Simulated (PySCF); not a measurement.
Input

```
{"job": {"kind": "sp", "xc": "PBE0", "basis": "ma-def2-TZVP", "d3": "d3bj", "grid": 2}, "charge": -1, "multiplicity": 1}
C     -0.727568    -0.179958    -0.161075
N      0.728675    -0.191940     0.097093
H     -1.270782    -0.396114     0.785663
H     -1.087009     0.813997    -0.529426
H      1.138101     0.696922     0.408219
H      1.239848    -0.460613    -0.738087
```

Command:

```sh
OMP_NUM_THREADS=1 python redox_run.py task.json out
```

Geometry: PBE0-D3(BJ)/ma-def2-SVP.

Level of theory: PySCF 2.14.0, density-fitted response routines, DFT single point, gas phase, functional PBE0.

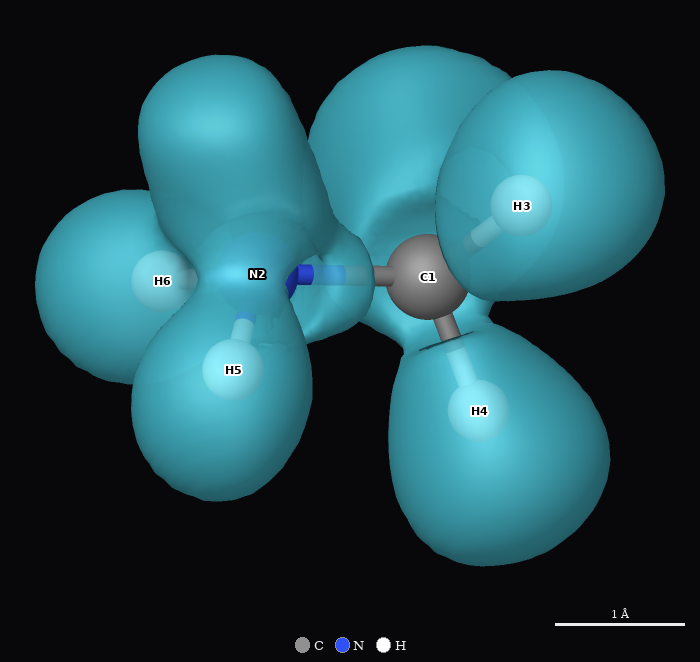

CH4N (SMILES [CH2-]N) (charge −1). Isosurface of the electron localisation function at 0.75 (cyan), seen at a tilt. Core shells and regions of very low density are left out.

Describe the localisation domains.

The surface consists of one joined region spread over several atoms (C, H), in which their bonds and any lone pairs are merged and one joined region spread over several atoms (H, N), in which their bonds and any lone pairs are merged.

Values along some short contacts:
C–N (1.48 Å): the ELF peaks at about 0.90 between the atoms (a covalent bond). N–H (1.02 Å): the ELF climbs to about 1 towards the hydrogen, as it does in any bond to H (an ordinary covalent bond to hydrogen).

Cost: a run of the PySCF calculation behind this (6 atoms in its input) took 1.6 s of wall time on one thread of Arm Neoverse N1, with a peak memory of 0.44 GiB. The host was shared with other jobs, which can slow a run.
